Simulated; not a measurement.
BHCl2 and related structures: several calculations on one system

Part 1: Relaxation

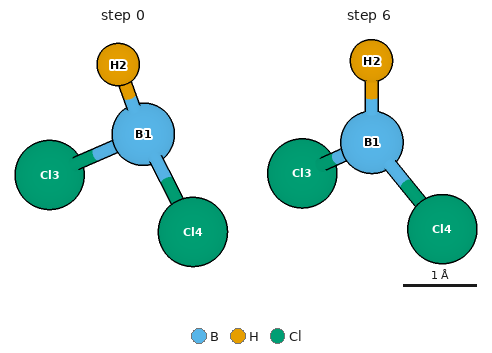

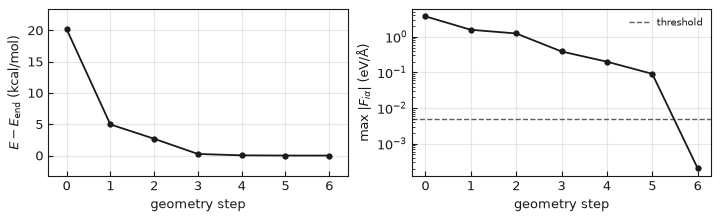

First and last geometry of a relaxation of BHCl2, with the history of the run. The picture is a ball-and-stick view, seen from a free direction.

Method: RKS PBE0-D4/def2-TZVP. Settings: force threshold 0.005 eV/Å; at most 200 steps.

Question: Read the history and describe the run.

Answer: It converged. The largest move after the best rigid fit is that of B1, 0.31 Å. By element the largest moves are B 0.31 Å, H 0.13 Å, Cl 0.10 Å. Some distances before and after: B1–Cl3 1.837 → 1.734 Å, B1–H2 1.198 → 1.187 Å. Bond angles that change, for instance: H2–B1–Cl3 112.6° → 119.6°, Cl3–B1–Cl4 114.1° → 120.7°. Over 6 geometry steps the energy falls by 20.2 kcal/mol. The largest force component goes from 3.8 to 0.0002 eV/Å. The run took 5.5 s on 4 threads of Arm Neoverse V2, with other jobs on the host.

Part 2: Relaxation

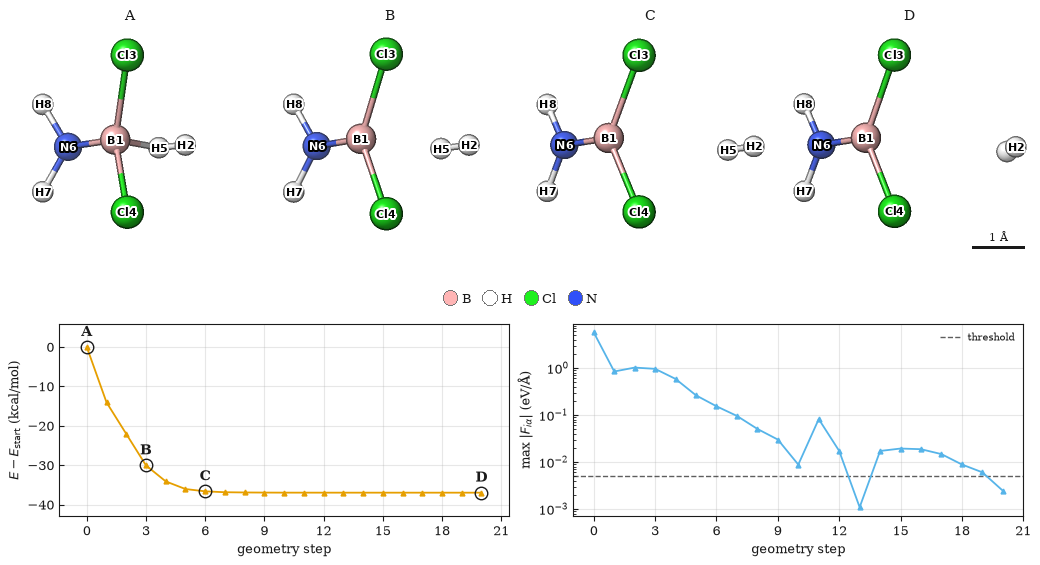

Frames of a relaxation of BNH4Cl2 (started from a transition state, displaced along its imaginary mode), marked on the history of the run. A ball-and-stick model, seen from a free direction.

All numbers below come from RKS PBE0-D4/def2-TZVP. Set-up: force threshold 0.005 eV/Å; at most 200 steps.

### Describe the path.

Over 20 geometry steps the energy falls by 36.9 kcal/mol. Largest force component: 5.7 eV/Å at the start, 0.0025 eV/Å at the end. The forces were under the threshold at step 13 (counted from 0), but the run went on from there. The atom that moves furthest after the best rigid fit is H5 (1.45 Å). By element the largest moves are H 1.45 Å, B 0.63 Å, N 0.60 Å, Cl 0.26 Å. Some distances before and after: B1–H5 1.496 → 3.454 Å, B1–H2 1.582 → 3.214 Å, H2–H5 0.660 → 0.746 Å, B1–N6 1.435 → 1.384 Å. Bond angles that change, for instance: B1–N6–H7 117.4° → 122.3°, Cl3–B1–Cl4 116.3° → 119.4°. From step 0 to 3: H atoms move most (0.46 Å), energy −30.0 kcal/mol. From step 3 to 6: H5 moves most (0.57 Å), energy −6.57 kcal/mol. From step 6 to 20: H5 moves most (0.44 Å), energy −0.34 kcal/mol.

Part 3: Reaction

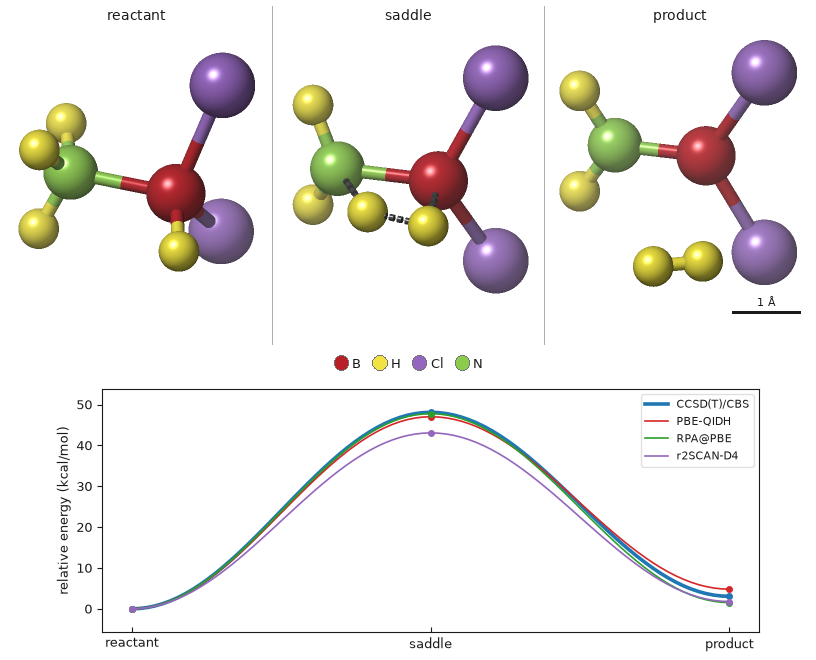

A reaction step of BNH₄Cl₂, with its energy diagram. Style: ball-and-stick. Shown at a tilt. Dashed sticks mark bonds that form or break.

Stationary points at PBE0-D4/def2-TZVP, single-point energies with CCSD(T)/CBS, PBE-QIDH, RPA@PBE, r2SCAN-D4 (def2-TZVPP where no basis is named). The energies are electronic, without zero-point or thermal terms, and both ends are the relaxed geometries reached downhill from the saddle, with any fragments still in contact. CCSD(T)/CBS stands for a frozen-core estimate: MP2 correlation extrapolated from def2-TZVPP and def2-QZVPP, CCSD(T) minus MP2 from the smaller set.

Question: What happens, and what does it cost?

Answer: Counted by bonded pieces, the reactant holds BH₄NCl₂ and the product holds BH₂NCl₂ + H₂. From the reactant over the saddle to the product, a bond forms: H–H (2.57 → 0.99 → 0.75 Å). Bonds break: B–H (1.20 → 1.38 → 3.21 Å), H–N (1.02 → 1.39 → 3.73 Å). The saddle has one imaginary mode, 1394i cm⁻¹. The end the product keeps a soft imaginary mode of 54i cm⁻¹, so it isn't quite a minimum. With CCSD(T)/CBS the barrier is 48.1 kcal/mol from the reactant and 45.0 kcal/mol from the product, and the product lies 3.1 kcal/mol above the reactant.

```csv
level,barrier from the reactant (kcal/mol),barrier from the product (kcal/mol),the product less the reactant (kcal/mol)
CCSD(T)/CBS,48.1,45.0,3.1
PBE-QIDH,47.0,42.2,4.8
RPA@PBE,47.8,46.2,1.5
r2SCAN-D4,43.1,41.3,1.8
```

Against CCSD(T)/CBS, RPA@PBE comes closest on the barrier from the reactant (−0.3 kcal/mol) and r2SCAN-D4 misses most (−5.0 kcal/mol).
